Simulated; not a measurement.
# CoNiC4N4: one candidate of a structure search, part 2 of 3

Where does this trial cell of CoNiC4N4 go when cell and atoms are let free?

DFT PBE, scalar-relativistic, plane waves, PAW. Earlier steps stand in the parts before.

## Step 3: A loose first relaxation

input.yaml

```yaml
crystal:
  lattice:
    - [5.88262189, 0.0, 0.0]
    - [0.0, 5.88262189, 0.0]
    - [0.0, 0.0, 5.88262189]
  atoms:
    - { symbol: Co, position: [0.0, 0.0, 0.0], spin: 3.0 }
    - { symbol: Ni, position: [0.5, 0.5, 0.5], spin: 2.0 }
    - { symbol: C, position: [0.18814408, 0.18814408, 0.18814408] }
    - { symbol: C, position: [0.18814408, 0.81185592, 0.81185592] }
    - { symbol: C, position: [0.81185592, 0.18814408, 0.81185592] }
    - { symbol: C, position: [0.81185592, 0.81185592, 0.18814408] }
    - { symbol: "N", position: [0.3029738, 0.3029738, 0.3029738] }
    - { symbol: "N", position: [0.3029738, 0.6970262, 0.6970262] }
    - { symbol: "N", position: [0.6970262, 0.3029738, 0.6970262] }
    - { symbol: "N", position: [0.6970262, 0.6970262, 0.3029738] }
basis:
  ecutwfc: 420
kpoints:
  mp_grid: { grid: [4, 4, 4] }
hamiltonian:
  xc: pbe
scf:
  occupations: { method: gaussian, width: 0.1 }
  lower_state_search: "off"
output:
  forces: true
  stress: true
  eigenvalues: true
  populations: true
magnetization:
  spin_polarized: true
relax:
  adjacent_minimum: "off"
  f_tol: 0.04
  max_steps: 70
  cell: { stress_tol: 0.4 }
```

On the command line:

```bash
$ dft run input.yaml --threads 1 --pin off --max-ram 2560MiB --backend cpu --events-out ev --progress --plain --runs-dir out
```

The log of the run:

```text
Warning: RAYON_NUM_THREADS=1 ignored (pool sized by the plan → 1); use --threads N
Engine: dft, x86_64-unknown-linux-gnu
Pseudopotentials: kind: paw
Pseudopotential: Co, paw, valence charge 17, recommended cutoff 420 eV (normal), Co.paw
Pseudopotential: Ni, paw, valence charge 18, recommended cutoff 420 eV (normal), Ni.paw
Pseudopotential: C, paw, valence charge 4, recommended cutoff 420 eV (normal), C.paw
Pseudopotential: N, paw, valence charge 5, recommended cutoff 420 eV (normal), N.paw
Functional definition: PBE
  parameter kappa = 0.804
  parameter beta = 0.06672455060314922
  exchange = pbe_x(kappa = kappa, mu = beta*pi^2/3)
  correlation = pbe_c(beta = beta)
Crystal: 10 atoms, lattice volume = 203.570 Å³
Basis set: ecut = 420 eV, 3911 PW (Γ), exchange–correlation on 80×80×80 points (8 copies of the dense FFT grid, shifted against one another)
Bands: 48, of which v1, the nominal top of the filled ones, is band 36 counted from 1 (35 counted from 0)
Symmetry: 24 space group operations
Space group: P-43m (ITA 215), of the structure as read, at distance tolerance 5.9e-5 Å
Magnetic group: BNS 215.70 (UNI 1572), of the structure as read, at distance tolerance 5.9e-5 Å
k-points: 10 of 64 (time reversal used)
Non-local potential: Co, projectors of the file, l = 0: 3, l = 1: 2, l = 2: 3, l = 3: 1
Non-local potential: Ni, projectors of the file, l = 0: 3, l = 1: 2, l = 2: 3, l = 3: 1
Non-local potential: C, projectors of the file, l = 0: 2, l = 1: 2, l = 2: 1
Non-local potential: N, projectors of the file, l = 0: 2, l = 1: 2, l = 2: 1
PAW form: soft (Blöchl's): semilocal exchange-correlation on the pseudo side does not see the compensation charge
PAW one-centre angular grid: Co, 590 points (default); XC on 64 Gauss nodes
PAW one-centre angular grid: Ni, 590 points (default); XC on 64 Gauss nodes
PAW one-centre angular grid: C, 110 points (default); XC on 64 Gauss nodes
PAW one-centre angular grid: N, 110 points (default); XC on 64 Gauss nodes
Initial density: superposition of atomic densities (chi_scale 0.1, normalization cell, long waves kept (reshape's long-wave potential 0.12 eV rms))
Starting moments: Σ|m| = 5 μB on 2 of 10 sites
Initial wavefunctions: pseudopotential atomic-orbital guess
Functional: x = pbe(κ = 0.804, μ = 0.2195149727645171), c = pbe(β = 0.06672455060314922)
SCF iter   1: F=—  HF=-13509.066869 eV  |F-HF|=—  |Δ(HF+E_count)|=         —  Δρ=1.55e-1 (↑4.37e-2 ↓1.55e-1)  dr2=6.19e1  dr2_m=8.09e0  M=3.333 μB ∫|m|=3.334 μB  β_m=0.30  ethr=3.10e-3  ⟨swp⟩=7.0  Hψ=4201  notcnv=0
preconditioner: auto → none  [metal: Δε(μ)=0.017 eV  Ē_g=11.042 eV  σ=0.100 eV  W_gap=0.10  n_scr=32 (ndim 8)  ℏωp=19.3 eV  f_vac=0.252  D(μ)=16.46/eV (n_scr^D=178)  sad-step TF]
SCF iter   2: F=—  HF=-13503.607497 eV  |F-HF|=—  |Δ(HF+E_count)|=    5.46e0  Δρ=5.52e-2 (↑5.52e-2 ↓5.23e-2)  dr2=1.42e1  dr2_m=8.84e-1  M=5.000 μB ∫|m|=5.011 μB  β_m=0.30  ethr=3.10e-3  ⟨swp⟩=3.7  Hψ=2351  notcnv=0  defer=93
SCF iter   3: F=—  HF=-13504.097122 eV  |F-HF|=—  |Δ(HF+E_count)|=   4.90e-1  Δρ=1.66e-1 (↑3.55e-2 ↓1.66e-1)  dr2=7.53e1  dr2_m=1.02e1  M=5.000 μB ∫|m|=5.082 μB  β_m=0.30  ethr=3.10e-3  ⟨swp⟩=4.0  Hψ=2190  notcnv=0  defer=75
SCF iter   4: F=—  HF=-13510.217536 eV  |F-HF|=—  |Δ(HF+E_count)|=    6.12e0  Δρ=2.85e-1 (↑2.68e-2 ↓2.85e-1)  dr2=2.12e2  dr2_m=3.41e1  M=5.000 μB ∫|m|=5.139 μB  β_m=0.30  ethr=3.10e-3  ⟨swp⟩=5.0  Hψ=2393  notcnv=0  defer=67
SCF iter   5: F=—  HF=-13500.113213 eV  |F-HF|=—  |Δ(HF+E_count)|=    1.01e1  Δρ=5.16e-2 (↑2.39e-2 ↓5.16e-2)  dr2=6.41e0  dr2_m=1.54e0  M=5.000 μB ∫|m|=5.004 μB  β_m=0.30  ethr=3.10e-3  ⟨swp⟩=4.0  Hψ=2205  notcnv=0  defer=75
Mixer restart at iter 5: flushing history
spin-set hold released at iteration 5 (the charge has settled, or the pull on large starting moments outlasts its swing): the magnetisation degrees of freedom join the quasi-Newton model from the next iteration; the mixer history was flushed
SCF iter   6: F=—  HF=-13506.340705 eV  |F-HF|=—  |Δ(HF+E_count)|=    6.23e0  Δρ=1.87e-1 (↑5.97e-2 ↓1.87e-1)  dr2=1.10e2  dr2_m=1.25e1  M=5.000 μB ∫|m|=5.131 μB  β_m=0.10  ethr=3.10e-3  ⟨swp⟩=4.0  Hψ=2300  notcnv=0  defer=81  recentre
SCF iter   7: F=—  HF=-13500.031063 eV  |F-HF|=—  |Δ(HF+E_count)|=    6.31e0  Δρ=4.92e-2 (↑2.42e-2 ↓4.92e-2)  dr2=8.36e0  dr2_m=9.55e-1  M=5.000 μB ∫|m|=5.006 μB  β_m=0.08  ethr=3.10e-3  ⟨swp⟩=3.9  Hψ=2196  notcnv=0  defer=68
SCF iter   8: F=—  HF=-13499.752584 eV  |F-HF|=—  |Δ(HF+E_count)|=   2.78e-1  Δρ=3.24e-2 (↑1.85e-2 ↓3.24e-2)  dr2=6.45e-1  dr2_m=1.09e0  M=5.000 μB ∫|m|=5.010 μB  β_m=0.05  ethr=3.10e-3  ⟨swp⟩=2.1  Hψ=1274  notcnv=0  defer=62
SCF iter   9: F=—  HF=-13499.809825 eV  |F-HF|=—  |Δ(HF+E_count)|=   5.72e-2  Δρ=1.75e-2 (↑1.56e-2 ↓1.75e-2)  dr2=2.62e-1  dr2_m=3.82e-1  M=5.000 μB ∫|m|=5.009 μB  β_m=0.04  ethr=9.09e-4  ⟨swp⟩=2.0  Hψ=1105  notcnv=0  defer=62
SCF iter  10: F=—  HF=-13499.900780 eV  |F-HF|=—  |Δ(HF+E_count)|=   9.10e-2  Δρ=1.24e-2 (↑1.08e-2 ↓1.24e-2)  dr2=6.29e-2  dr2_m=1.99e-1  M=5.000 μB ∫|m|=5.011 μB  β_m=0.09  ethr=3.69e-4  ⟨swp⟩=2.0  Hψ=1208  notcnv=0  defer=62
SCF iter  11: F=—  HF=-13500.007966 eV  |F-HF|=—  |Δ(HF+E_count)|=   1.07e-1  Δρ=6.17e-3 (↑1.50e-3 ↓6.17e-3)  dr2=8.30e-2  dr2_m=1.84e-2  M=5.000 μB ∫|m|=5.011 μB  β_m=0.21  ethr=8.86e-5  ⟨swp⟩=2.0  Hψ=1804  notcnv=0  defer=62
SCF iter  12: F=—  HF=-13500.003350 eV  |F-HF|=—  |Δ(HF+E_count)|=   4.62e-3  Δρ=4.85e-3 (↑9.51e-4 ↓4.85e-3)  dr2=3.88e-2  dr2_m=1.37e-2  M=5.000 μB ∫|m|=5.011 μB  β_m=0.29  ethr=8.86e-5  ⟨swp⟩=1.0  Hψ=1040  notcnv=0  defer=66
SCF iter  13: F=—  HF=-13500.003331 eV  |F-HF|=—  |Δ(HF+E_count)|=   1.93e-5  Δρ=3.92e-3 (↑9.47e-4 ↓3.92e-3)  dr2=2.10e-2  dr2_m=1.05e-2  M=5.000 μB ∫|m|=5.012 μB  β_m=0.65  ethr=5.47e-5  ⟨swp⟩=1.0  Hψ=891  notcnv=0  defer=66
SCF iter  14: F=—  HF=-13500.004903 eV  |F-HF|=—  |Δ(HF+E_count)|=   1.57e-3  Δρ=3.59e-3 (↑4.61e-4 ↓3.59e-3)  dr2=3.63e-2  dr2_m=5.75e-3  M=5.000 μB ∫|m|=5.011 μB  β_m=0.56  ethr=2.96e-5  ⟨swp⟩=1.1  Hψ=893  notcnv=0  defer=66
SCF iter  15: F=—  HF=-13500.003786 eV  |F-HF|=—  |Δ(HF+E_count)|=   1.12e-3  Δρ=2.47e-3 (↑2.48e-4 ↓2.47e-3)  dr2=1.30e-2  dr2_m=2.66e-3  M=5.000 μB ∫|m|=5.012 μB  β_m=0.47  ethr=2.96e-5  ⟨swp⟩=1.5  Hψ=920  notcnv=0  defer=66
SCF iter  16: F=—  HF=-13500.003227 eV  |F-HF|=—  |Δ(HF+E_count)|=   5.59e-4  Δρ=1.09e-3 (↑1.26e-4 ↓1.09e-3)  dr2=2.84e-3  dr2_m=5.63e-4  M=5.000 μB ∫|m|=5.012 μB  β_m=0.64  ethr=1.83e-5  ⟨swp⟩=1.0  Hψ=910  notcnv=0  defer=66
SCF iter  17: F=—  HF=-13500.003078 eV  |F-HF|=—  |Δ(HF+E_count)|=   1.49e-4  Δρ=1.72e-4 (↑8.65e-5 ↓1.72e-4)  dr2=7.68e-5  dr2_m=1.09e-5  M=5.000 μB ∫|m|=5.012 μB  β_m=0.63  ethr=4.00e-6  ⟨swp⟩=2.0  Hψ=968  notcnv=0  defer=66
SCF iter  18: F=—  HF=-13500.003322 eV  |F-HF|=—  |Δ(HF+E_count)|=   2.44e-4  Δρ=5.56e-5 (↑2.33e-5 ↓5.56e-5)  dr2=8.82e-6  dr2_m=1.50e-6  M=5.000 μB ∫|m|=5.012 μB  β_m=0.71  ethr=1.08e-7  ⟨swp⟩=2.0  Hψ=1433  notcnv=0  defer=66
SCF iter  19: F=—  HF=-13500.003323 eV  |F-HF|=—  |Δ(HF+E_count)|=   1.24e-6  Δρ=7.61e-5 (↑2.18e-5 ↓7.61e-5)  dr2=1.38e-5  dr2_m=2.26e-6  M=5.000 μB ∫|m|=5.012 μB  β_m=0.71  ethr=1.24e-8  ⟨swp⟩=2.0  Hψ=1063  notcnv=0  defer=66
SCF iter  20: F=—  HF=-13500.003322 eV  |F-HF|=—  |Δ(HF+E_count)|=   1.40e-6  Δρ=1.09e-5 (↑7.71e-6 ↓1.09e-5)  dr2=4.22e-7  dr2_m=1.34e-8  M=5.000 μB ∫|m|=5.012 μB  β_m=0.59  ethr=1.24e-8  ⟨swp⟩=2.0  Hψ=1017  notcnv=0  defer=66
SCF iter  21: F=—  HF=-13500.003322 eV  |F-HF|=—  |Δ(HF+E_count)|=   1.17e-8  Δρ=8.93e-6 (↑2.60e-6 ↓8.93e-6)  dr2=2.44e-7  dr2_m=3.74e-8  M=5.000 μB ∫|m|=5.012 μB  β_m=0.59  ethr=5.94e-10  ⟨swp⟩=2.0  Hψ=1205  notcnv=0  defer=66
SCF iter  22: F=-13500.003322 eV  HF=-13500.003322 eV  |F-HF|=8.40e-9  |Δ(HF+E_count)|=   1.18e-8  Δρ=1.60e-6 (↑1.60e-6 ↓1.58e-6)  dr2=1.06e-8  dr2_m=7.28e-10  M=5.000 μB ∫|m|=5.012 μB  ethr=1.41e-10  ⟨swp⟩=11.7  Hψ=4270  notcnv=0
SCF 1 converged in 22 iterations: F = -13500.003322 eV  dr2 = 1.06e-8
relax step   1: F+E_penalty+E_count = -13500.00332154 eV  Δ(F+E_penalty+E_count) = +0.000e0 eV  max|allowed force component| = 5.493e-1 eV/Å  Δτ_max = 0.0000 Å  P = -1.777 GPa  Ω = 203.570 Å³  (22 SCF iters, dr2 threshold 1.00e-7 eV, accepted)
[... 22 lines left out ...]
relax step   2: F+E_penalty+E_count = -13500.15193631 eV  Δ(F+E_penalty+E_count) = -1.486e-1 eV  max|allowed force component| = 3.642e-1 eV/Å  Δτ_max = 0.0293 Å  P = -1.125 GPa  Ω = 198.794 Å³  energy of the carried Pulay correction = +9.100e-3 eV  (12 SCF iters, dr2 threshold 1.00e-6 eV, accepted)
[... 21 lines left out ...]
relax step   3: F+E_penalty+E_count = -13500.23452392 eV  Δ(F+E_penalty+E_count) = -8.259e-2 eV  max|allowed force component| = 7.120e-2 eV/Å  Δτ_max = 0.0480 Å  P = +0.397 GPa  Ω = 190.917 Å³  energy of the carried Pulay correction = +2.459e-2 eV  (14 SCF iters, dr2 threshold 1.00e-6 eV, accepted)
[... 15 lines left out ...]
relax step   4: F+E_penalty+E_count = -13500.22255963 eV  Δ(F+E_penalty+E_count) = +1.196e-2 eV  max|allowed force component| = 4.769e-1 eV/Å  Δτ_max = 0.0126 Å  P = -1.103 GPa  Ω = 192.919 Å³  energy of the carried Pulay correction = +2.060e-2 eV  (10 SCF iters, dr2 threshold 3.17e-7 eV, rejected (line search))
[... 16 lines left out ...]
relax step   5: F+E_penalty+E_count = -13500.23787630 eV  Δ(F+E_penalty+E_count) = -3.352e-3 eV  max|allowed force component| = 2.781e-2 eV/Å  Δτ_max = 0.0067 Å  P = +0.206 GPa  Ω = 191.624 Å³  energy of the carried Pulay correction = +2.318e-2 eV  (12 SCF iters, accepted)
[... 12 lines left out ...]
relax step   6: F+E_penalty+E_count = -13500.22021940 eV  Δ(F+E_penalty+E_count) = +1.766e-2 eV  max|allowed force component| = 2.840e-2 eV/Å  Δτ_max = 0.0000 Å  P = +0.063 GPa  Ω = 191.624 Å³  stress off target by 6.32e-2 GPa  SCF on the basis re-selected at this cell (its energy is not comparable with the rows above)  (8 SCF iters)
basis re-selected at this cell: Δ(F+E_penalty+E_count) = +1.766e-2 eV, ΔP = -0.143 GPa vs the last step (what re-selecting the basis moved, of the pressure what is left beyond the Pulay correction that the steps carried, after the strain that the cell walked since its last selection, with what the two solves' SCF thresholds leave and, on support functions, any second-order correction that the steps lacked; it is no measure of the basis error at this ecutwfc). This SCF's stress stands 6.32e-2 GPa from its target on what of the cell is left free (relax.cell.stress_tol is 4.00e-1 GPa) and its largest allowed force component is 2.84e-2 eV/Å (relax.f_tol is 4.00e-2 eV/Å): within both
SCF converged after 8 iterations
Magnetization: 5.0000 μB (38.0000 up, 33.0000 down)
Absolute magnetization: 5.0094 μB (∫|ρ↑−ρ↓|, with the PAW one-centre terms)
Spin contamination: 0.0296 ħ² per cell (⟨S²⟩ above its minimum at these occupations)
Per-site moments (μB) at R_I (Å): [(2.0377968635851484, 0.7932012632168839), (1.511624317140886, 0.7830300192332402), (0.022232253669590158, 0.4833124281293188), (0.022232253669590064, 0.4833124281293185), (0.022232253669590054, 0.4833124281293185), (0.022232253669590092, 0.4833124281293185), (0.06305732455229425, 0.4833124281293188), (0.06305732455229413, 0.4833124281293185), (0.06305732455229417, 0.4833124281293185), (0.06305732455229422, 0.4833124281293185)]
Free energy (F): -13500.220219 eV
Harris-Foulkes:  -13500.220219 eV  (|F-HF|=3.18e-9)
Internal energy: -13500.179864 eV  (E = F + TS)
E sigma→0 (E₀):  -13500.200042 eV
Entropy (-TS):   -0.040355 eV (-4.036 meV/atom)
Fermi energy:    0.757780 eV
--- Per-component energies (eV) ---
  E_band       = -1393.306007
  E_kinetic    = 1574.491328
  E_local      = -13570.463129  (includes V_loc(G=0)·N_el)
  E_nonlocal   = 1385.754624
  E_hartree    = 5573.757210
  E_xc         = -658.457711
  E_vxc        = -832.875391  (∫ρ·V_xc dr)
  E_paw        = -4041.647232  (= ΣΔE_a)
  E_vpaw       = -1097.722551  (= ΣTr[D̂ρ^β])
  E_aug_tail   = 0.001040  (compensation charges beyond the density's cutoff)
  E_ewald      = -3763.615994
  E_smearing   = -0.040355  (= −TS)
  E_closure    = 0.000000  (closes the sum)
  Σ components = -13500.220219   (vs F -13500.220219, Δ=0.00e0)
--- Forces (eV/Å), atoms counted from 1 ---
  atom   1  Co     0.00000000    -0.00000000     0.00000000
  atom   2  Ni    -0.00000000    -0.00000000    -0.00000000
  atom   3  C     -0.02839543    -0.02839543    -0.02839543
  atom   4  C     -0.02839543     0.02839543     0.02839543
  atom   5  C      0.02839543    -0.02839543     0.02839543
  atom   6  C      0.02839543     0.02839543    -0.02839543
  atom   7  N     -0.01528186    -0.01528186    -0.01528186
  atom   8  N     -0.01528186     0.01528186     0.01528186
  atom   9  N      0.01528186    -0.01528186     0.01528186
  atom  10  N      0.01528186     0.01528186    -0.01528186
  max |Σ_I F_I| component: 6.42e-17 eV/Å
--- Stress (GPa, compression-positive) ---
        0.063192       0.000000      -0.000000
        0.000000       0.063192      -0.000000
       -0.000000      -0.000000       0.063192
  P = ⅓ Tr σ = 0.0632 GPa (0.632 kbar)
--- Band table (eV; the first three rows and the last of 20) ---
  k-point 0 ↑: bands = ["-104.2292", "-95.8477", "-64.5763", "-64.5763", "-64.5763", "-59.0721", "-59.0721", "-59.0721", "-16.6302", "-16.4676", "-16.4676", "-16.4676", "-7.4542", "-6.4068", "-6.4068", "-6.4068", "-5.1995", "-4.2455", "-4.2455", "-4.2455", "-3.6730", "-3.6730", "-2.9779", "-2.9779", "-2.9779", "-2.3486", "-2.3486", "-2.3486", "-1.9011", "-1.9011", "-0.8242", "-0.8242", "-0.8242", "-0.7827", "-0.7827", "-0.3384", "-0.3384", "-0.3384", "5.0815", "5.0815", "5.0815", "5.7170", "5.7170", "6.6590", "6.6590", "6.6590", "6.6606", "10.3304"]
[... 3 lines left out ...]
--- Relaxed structure (5 steps of the walk, 4 accepted, 1 SCFs on fresh bases) ---
  F+E_penalty+E_count = -13500.22021940 eV   max|allowed force component| = 2.840e-2 eV/Å   (the final SCF, on the basis selected at the relaxed cell)
  cell:  # Å, volume = 191.6237 Å³
    - [5.765227227688932, -1.5407439555097885e-33, -7.382731453484405e-33]
    - [-2.6321042573292222e-33, 5.765227227688932, -8.955574241400647e-33]
    - [-5.3284061794713514e-33, -8.955574241400647e-33, 5.765227227688932]
  atoms:
    - { symbol: Co, position: [6.635013934148659e-20, 2.801450327751676e-19, 4.423342622765796e-20] }
    - { symbol: Ni, position: [0.5, 0.5, 0.5] }
    - { symbol: C, position: [0.1925672320384306, 0.1925672320384306, 0.1925672320384306] }
    - { symbol: C, position: [0.1925672320384306, 0.8074327679615693, 0.8074327679615693] }
    - { symbol: C, position: [0.8074327679615693, 0.1925672320384306, 0.8074327679615693] }
    - { symbol: C, position: [0.8074327679615693, 0.8074327679615693, 0.1925672320384306] }
    - { symbol: N, position: [0.30990206344954474, 0.30990206344954474, 0.30990206344954474] }
    - { symbol: N, position: [0.30990206344954474, 0.6900979365504553, 0.6900979365504553] }
    - { symbol: N, position: [0.6900979365504553, 0.30990206344954474, 0.6900979365504553] }
    - { symbol: N, position: [0.6900979365504553, 0.6900979365504553, 0.30990206344954474] }
--- Löwdin populations: 10 sites ---
  site symbol       q [e]    m [muB]
     0     Co     15.9478     2.1857
     1     Ni     16.8015     1.5359
     2      C      4.1200     0.1240
     3      C      4.1200     0.1240
     4      C      4.1200     0.1240
     5      C      4.1200     0.1240
     6      N      5.2879     0.1676
     7      N      5.2879     0.1676
     8      N      5.2879     0.1676
     9      N      5.2879     0.1676
  spilling = 0.008716 (of n_electrons = 71.000000)
```

Run time: 68 s. Hardware: 1 thread of Intel Xeon 6975P-C (Granite Rapids), shared host; peak memory 0.56 GiB.

Step by step:

| step | energy from step 1 (eV/cell) | largest force component (eV/Å) | pressure (GPa) | volume (Å³) |
| --- | --- | --- | --- | --- |
| 1 | 0.0000 | 0.5493 | -1.78 | 203.57 |
| 2 | -0.1486 | 0.3642 | -1.13 | 198.79 |
| 3 | -0.2312 | 0.0712 | 0.40 | 190.92 |
| 4 | -0.2192 | 0.4769 | -1.10 | 192.92 |
| 5 | -0.2346 | 0.0278 | 0.21 | 191.62 |
| 6 | -0.2169 | 0.0284 | 0.06 | 191.62 |

Step 1 is the start. Step 6 repeats the geometry before it on a plane-wave basis chosen anew for that cell, so its energy need not be comparable with the rows above. Step 4 was tried and not accepted.

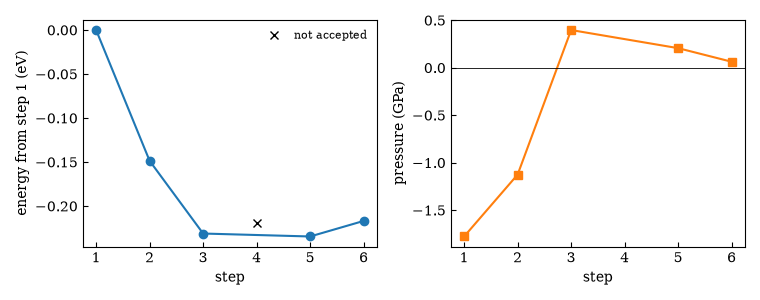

Energy and pressure along the relaxation.

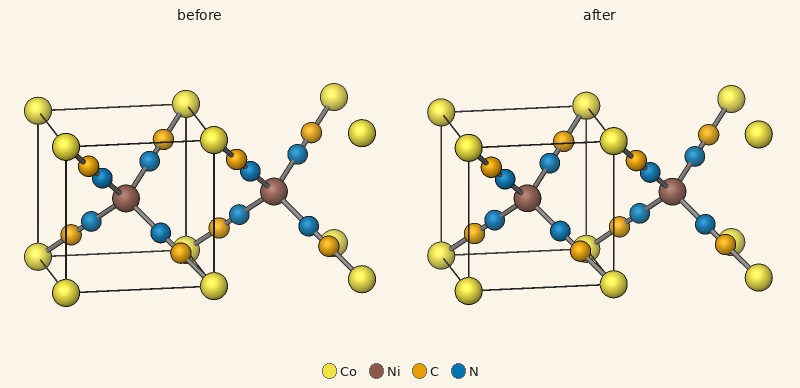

Before and after, at one scale.

|  | before | after | change |
| --- | --- | --- | --- |
| a (Å) | 5.883 | 5.765 | -2.0 % |
| b (Å) | 5.883 | 5.765 | -2.0 % |
| c (Å) | 5.883 | 5.765 | -2.0 % |
| volume (Å³/atom) | 20.36 | 19.16 | -5.9 % |
| shortest distance (Å) | 1.170 | 1.172 | +0.1 % |
| space group (0.01 Å) | P-43m | P-43m | same |

Forces and stress were held to the start's 24 operations: a distortion of lower symmetry was not tested.

Per atom:

| atom | moment in the atom's sphere (μB) | Löwdin electrons |
| --- | --- | --- |
| Co1 | 2.04 | 15.95 |
| Ni2 | 1.51 | 16.80 |
| C3 | 0.02 | 4.12 |
| C4 | 0.02 | 4.12 |
| C5 | 0.02 | 4.12 |
| C6 | 0.02 | 4.12 |
| N7 | 0.06 | 5.29 |
| N8 | 0.06 | 5.29 |
| N9 | 0.06 | 5.29 |
| N10 | 0.06 | 5.29 |

The Löwdin counts miss 0.62 of the 71 electrons, which the atomic orbitals do not span, so they are no charges.

[end of part 2 of 3]
